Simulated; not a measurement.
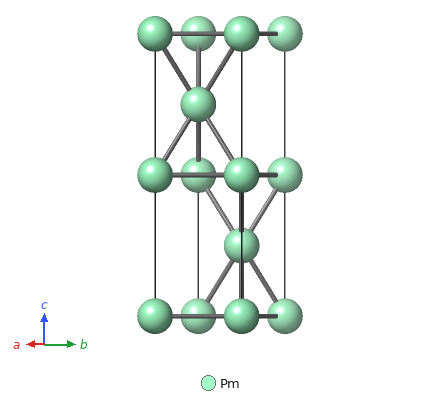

The structure, seen along [210]; the drawing may span several cells.

Structure (in its standard cell), the input geometry of an electronic-structure calculation (not necessarily at equilibrium):

```cif
data_structure
_symmetry_space_group_name_H-M 'P6_3/mmc'
_symmetry_Int_Tables_number 194
_cell_length_a 3.5807
_cell_length_b 3.5807
_cell_length_c 11.6770
_cell_angle_alpha 90.000
_cell_angle_beta 90.000
_cell_angle_gamma 120.000
_cell_volume 129.66
loop_
_atom_site_label
_atom_site_type_symbol
_atom_site_symmetry_multiplicity
_atom_site_Wyckoff_symbol
_atom_site_fract_x
_atom_site_fract_y
_atom_site_fract_z
_atom_site_occupancy
Pm1 Pm 2 a 0.00000 0.00000 0.00000 1
Pm2 Pm 2 c 0.33333 0.66667 0.25000 1
```

**Predict the [210] zone-axis pattern (200 kV, kinematic, B = 0.3 Å²).**

The spots form a rectangular net whose two shortest vectors correspond to d = 2.92 Å and 1.79 Å, 90.0° apart. They are 0 0 4 and 1 -2 0. The pattern has symmetry 2mm. A glide plane extinguishes reflections such as 1 -2 -1, 1 -2 1, 1 -2 -3; a screw axis and a glide plane both extinguish reflections such as 0 0 1, 0 0 3, 0 0 5; reflections such as 0 0 2, 0 0 6, 1 -2 -2 are allowed by the space group alone, but for these atoms absent or too weak to see.

Strongest reflections with d > 0.80 Å, one of each family (|F|² from tabulated Gaussian fits of the electron scattering factors, times a small damping for the curvature of the Ewald sphere):

```
   hkl  d (Å)  I (strongest = 100)
 0 0 4  2.919                  100
1 -2 0  1.790                   43
1 -2 4  1.526                   31
 0 0 8  1.460                   28
1 -2 8  1.131                   15
0 0 12  0.973                   10
```

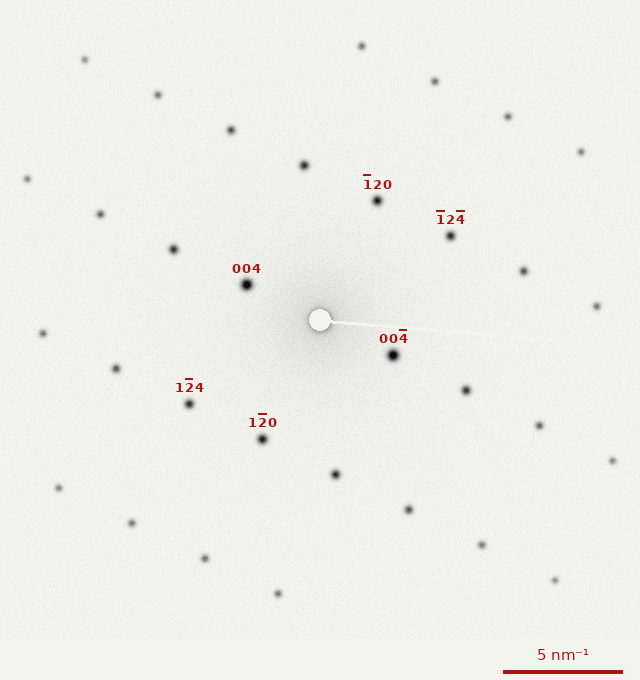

Calculated pattern, seen from the source side with [210] pointing towards the source.

Run time: the PBEsol single point behind this (4 atoms in its input) took 1.9 min of wall time on 4 threads (processor not recorded). The program was a development build.
